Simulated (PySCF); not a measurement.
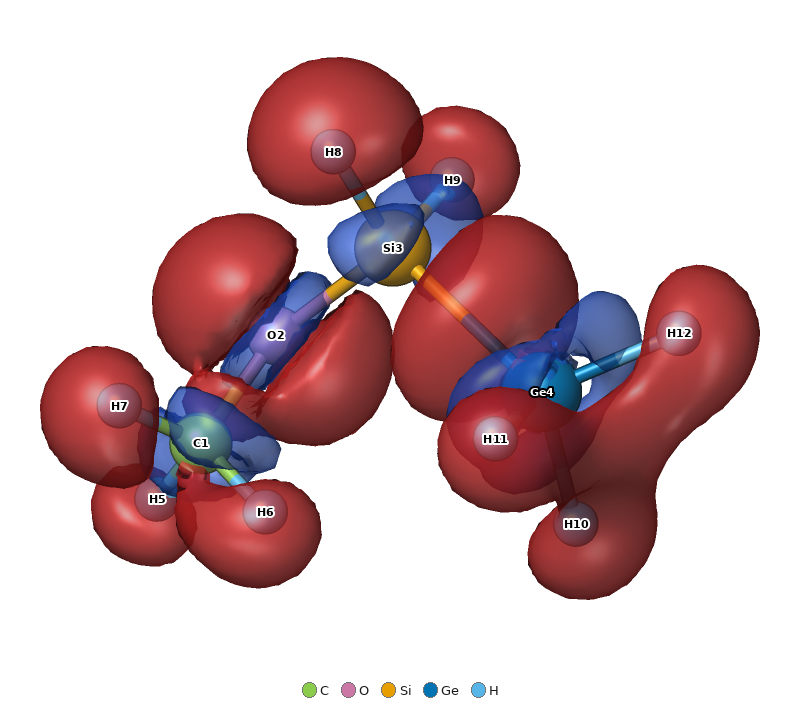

Figure 1: CH$_{8}$GeOSi, SMILES `CO[SiH2][GeH3]`. Fukui function f⁻ = ρ(N) − ρ(N−1) at fixed geometry, surfaces at ±0.015 e/Å³ (red positive, blue negative).

PySCF calculation, B3LYP/def2-SVPD, gas phase; geometry: GFN2-xTB. No frequency check shows the geometry to be a minimum. GFN2-xTB bond lengths at metals and heavier atoms can be off by up to 0.1 Å and shapes distorted, which carries into these values.

Coordinates in Å:

```
C1      -2.2455   -1.1466    0.1141
O2      -1.9494    0.1440   -0.3152
Si3     -0.6725    1.0556    0.0859
Ge4      1.2976   -0.2056   -0.0135
H5      -2.9718   -1.5792   -0.5752
H6      -1.3458   -1.7730    0.1258
H7      -2.6733   -1.1288    1.1199
H8      -0.8166    1.6018    1.4427
H9      -0.7858    2.0857   -0.9345
H10      1.3922   -1.2086   -1.1311
H11      1.6012   -1.0560    1.1920
H12      2.5596    0.5851   -0.1734
```

**On which atoms does the density change most on removal of an electron?**

f⁻ (Hirshfeld-condensed) is largest on O2 (0.17), Ge4 (0.16) and Si3 (0.13); the vertical ionisation energy is 9.82 eV (the stability of the cation's solution wasn't checked). Condensed values hint at sites of electrophilic attack but needn't mark the atom that reacts. Shares this close don't rank the sites. Orbital relaxation makes it negative in places (0.19 e in all).

```csv
atom,f⁻,charge
C1,+0.05,−0.02
O2,+0.17,−0.24
Si3,+0.13,+0.34
Ge4,+0.16,+0.19
H5,+0.04,+0.05
H6,+0.04,+0.04
H7,+0.06,+0.04
H8,+0.10,−0.09
H9,+0.05,−0.08
H10,+0.06,−0.08
H11,+0.06,−0.08
H12,+0.07,−0.08
```

Timing: the PySCF run behind this (12 atoms in its input) took 47 s of wall time on one thread of AMD EPYC 9R45 (Zen 5). The host was shared with other jobs, which can slow a run.
